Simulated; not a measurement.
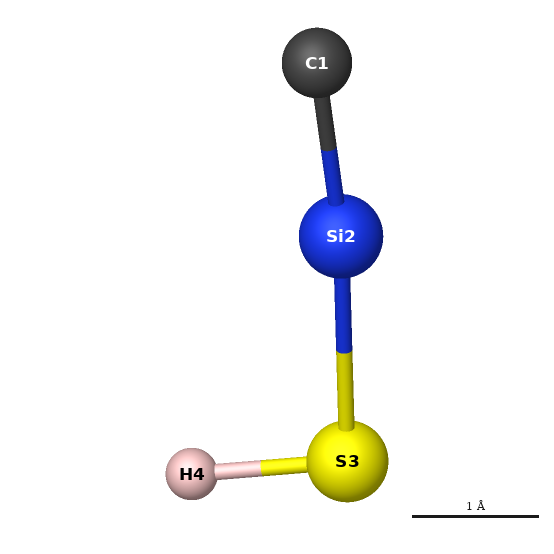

Figure made from data computed with an electronic-structure code.

The atoms are numbered. State: charge −1, singlet. Geometry: atoms displaced at random (about 0.1 Å) from a stationary point of GFN2-xTB.

What are the angles C1–Si2–S3, Si2–S3–H4?

| angle | degrees |
| --- | --- |
| C1–Si2–S3 | 174.7 |
| Si2–S3–H4 | 98.5 |

Timing: the CCSD(T)/def2-TZVPPD run behind this (4 atoms in its input) took 18 s of wall time on 4 threads (processor not recorded). The program was a development build.
